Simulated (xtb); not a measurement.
# GFN1-xTB run of CH9NSeSi2 (SMILES C[SiH](N)[Se][SiH3])

Aim: the vertical singlet–triplet gap of CH9NSeSi2 at GFN1-xTB, from 2 runs. 

The calculation is run with xtb 6.7.1.

16 further runs of the same task are left out: 16 set aside as unsound or not needed.

### Step 1. The structure to begin with

The species is CH9NSeSi2 (14 atoms), meant as a singlet with charge 0. As SMILES, `C[SiH](N)[Se][SiH3]`. The shape comes from GFN2-xTB, which is rough for such elements, and wasn't checked as a minimum. This is one conformer, not always the lowest.

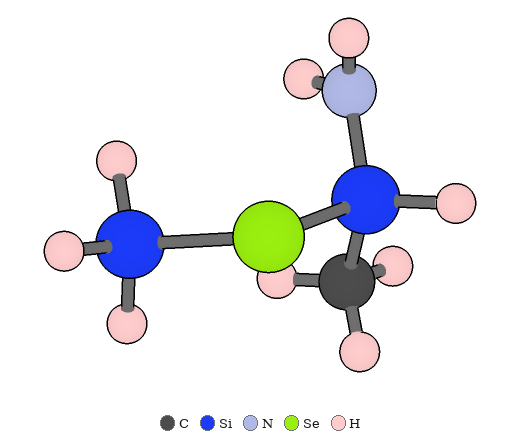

The structure, seen from a chosen angle (carbon dark grey, silicon blue, nitrogen light blue, selenium green, hydrogen pink).

### Step 2. Energy and gradient at GFN1-xTB

Contents of xtb.inp:

```
$chrg 0
$spin 0
$end
```

Contents of start.xyz:

```xyz
14

C     -1.49888000     0.69878000     0.78009000
Si     0.36922000     1.01029000     0.75595000
N      1.11319000    -0.14468000     1.78918000
Se     1.16587000     0.90921000    -1.44714000
Si     0.33478000    -1.07205000    -2.17361000
H     -1.87817000     0.76861000     1.79353000
H     -1.74819000    -0.28501000     0.39178000
H     -2.01787000     1.43554000     0.17559000
H      0.79788000     2.33765000     1.17827000
H      0.70924000    -1.06128000     1.89473000
H      2.11864000    -0.20350000     1.81084000
H      0.66827000    -2.10753000    -1.19407000
H      0.98317000    -1.31088000    -3.45312000
H     -1.11715000    -0.97514000    -2.30202000
```

The run is started by

```bash
$ xtb start.xyz -I xtb.inp --grad --gfn 1 --json | tee start.out
```

Output, shortened:

```text
* xtb version 6.7.1
[...]
          :  # basis functions                  56          :
[...]
          :  # electrons                        32          :
[...]
          :  Hamiltonian                  GFN1-xTB          :
[...]
          :  net charge                          0          :
          :  unpaired electrons                  0          :
[...]
   *** convergence criteria satisfied after 11 iterations ***
[...]
         ::                     SUMMARY                     ::
         :::::::::::::::::::::::::::::::::::::::::::::::::::::
         :: total energy             -17.345814748157 Eh    ::
         :: gradient norm              0.050635184195 Eh/a0 ::
         :: HOMO-LUMO gap              5.310075131108 eV    ::
         ::.................................................::
         :: SCC energy               -17.505025539454 Eh    ::
         :: -> electrostatic           0.021690052913 Eh    ::
         :: repulsion energy           0.165661495399 Eh    ::
         :: dispersion energy         -0.006450704103 Eh    ::
         :: halogen bond corr.         0.000000000000 Eh    ::
         :: add. restraining           0.000000000000 Eh    ::
         :: total charge               0.000000000000 e     ::
         :::::::::::::::::::::::::::::::::::::::::::::::::::::
[...]
        16        2.0000           -0.3881937             -10.5633 (HOMO)
        17                         -0.1930520              -5.2532 (LUMO)
[...]
     #   Z sym  total        # sym  WBO       # sym  WBO       # sym  WBO
 ---------------------------------------------------------------------------
     1   6 C    3.953 --     2 Si   1.036     8 H    0.947     6 H    0.946
                             7 H    0.939
     2  14 Si   4.662 --     3 N    1.298     4 Se   1.043     1 C    1.036
                             9 H    0.927     5 Si   0.133
     3   7 N    3.190 --     2 Si   1.298    11 H    0.912    10 H    0.909
     4  34 Se   2.507 --     5 Si   1.337     2 Si   1.043
     5  14 Si   4.317 --     4 Se   1.337    13 H    0.938    12 H    0.937
                            14 H    0.937     2 Si   0.133
     6   1 H    1.000 --     1 C    0.946
     7   1 H    0.999 --     1 C    0.939
     8   1 H    1.001 --     1 C    0.947
     9   1 H    0.992 --     2 Si   0.927
    10   1 H    0.956 --     3 N    0.909
[...]
          | TOTAL ENERGY              -17.345814748157 Eh   |
          | GRADIENT NORM               0.050635184195 Eh/α |
          | HOMO-LUMO GAP               5.310075131108 eV   |
           -------------------------------------------------
[...]
```

Standard error:

```text
normal termination of xtb
```

Run time: 0.051 s. Hardware: 1 thread of Intel Xeon Platinum 8559C (Emerald Rapids), shared host.

### Step 3. The triplet at the same level

Contents of .CHRG:

```
0
```

Contents of .UHF:

```
2
```

Contents of input.xyz:

```xyz
14

C     -1.49888     0.69878     0.78009
Si     0.36922     1.01029     0.75595
N      1.11319    -0.14468     1.78918
Se     1.16587     0.90921    -1.44714
Si     0.33478    -1.07205    -2.17361
H     -1.87817     0.76861     1.79353
H     -1.74819    -0.28501     0.39178
H     -2.01787     1.43554     0.17559
H      0.79788     2.33765     1.17827
H      0.70924    -1.06128     1.89473
H      2.11864    -0.20350     1.81084
H      0.66827    -2.10753    -1.19407
H      0.98317    -1.31088    -3.45312
H     -1.11715    -0.97514    -2.30202
```

The run is started by

```bash
$ xtb input.xyz --gfn1 --grad > input.out
```

Output, shortened:

```text
* xtb version 6.7.1
[...]
[WARNING] Please study the warnings concerning your input carefully
-1- prog_main_parseArguments: The use of '--gfn1' is discouraged, please use '--gfn 1' next time
########################################################################
[...]
          :  # basis functions                  56          :
[...]
          :  # electrons                        32          :
[...]
          :  Hamiltonian                  GFN1-xTB          :
[...]
          :  net charge                          0          :
          :  unpaired electrons                  2          :
[...]
   *** convergence criteria satisfied after 14 iterations ***
[...]
         ::                     SUMMARY                     ::
         :::::::::::::::::::::::::::::::::::::::::::::::::::::
         :: total energy             -17.135352109569 Eh    ::
         :: gradient norm              0.066235333730 Eh/a0 ::
         :: HOMO-LUMO gap              0.412743072373 eV    ::
         ::.................................................::
         :: SCC energy               -17.294562900865 Eh    ::
         :: -> electrostatic           0.019673765052 Eh    ::
         :: repulsion energy           0.165661495399 Eh    ::
         :: dispersion energy         -0.006450704103 Eh    ::
         :: halogen bond corr.         0.000000000000 Eh    ::
         :: add. restraining           0.000000000000 Eh    ::
         :: total charge              -0.000000000000 e     ::
         :::::::::::::::::::::::::::::::::::::::::::::::::::::
[...]
        17        0.9997           -0.1975161              -5.3747 (HOMO)
        18        0.0003           -0.1823481              -4.9619 (LUMO)
[...]
          | TOTAL ENERGY              -17.135352109569 Eh   |
          | GRADIENT NORM               0.066235333730 Eh/α |
          | HOMO-LUMO GAP               0.412743072373 eV   |
           -------------------------------------------------
[...]
```

Standard error:

```text
normal termination of xtb
```

Wall time 0.063 s (1 thread of Intel Xeon Platinum 8559C (Emerald Rapids), shared host).

### Step 4. Results

Level: GFN1-xTB.

| quantity | value |
| --- | --- |
| singlet: total energy | -17.34581 Eh |
| singlet: dipole moment | 2.07 D |
| singlet: HOMO energy | -10.56 eV |
| singlet: LUMO energy | -5.25 eV |
| singlet: HOMO–LUMO gap | 5.31 eV |
| singlet: dispersion energy | -16.94 kJ/mol |
| singlet: largest force on an atom | 1.540 eV/Å |
| triplet: total energy | -17.13535 Eh |
| triplet: dipole moment | 3.89 D |
| triplet: HOMO energy (partly filled) | -5.37 eV |
| triplet: LUMO energy | -4.96 eV |
| triplet: dispersion energy | -16.94 kJ/mol |
| triplet: largest force on an atom | 1.931 eV/Å |
| vertical energy of the triplet above the singlet | 5.727 eV |

In words: The method runs without spin polarisation, so open shells lack the exchange term that lowers high spin: such gaps come out too high and can have the wrong sign. The largest force (singlet) is 1.54 eV/Å: the shape isn't a stationary point for this species at this level. At this shape the triplet lies 5.73 eV (132 kcal/mol) above the singlet. Mulliken charges (singlet) run from -0.50 on N3 to +0.30 on Si2.
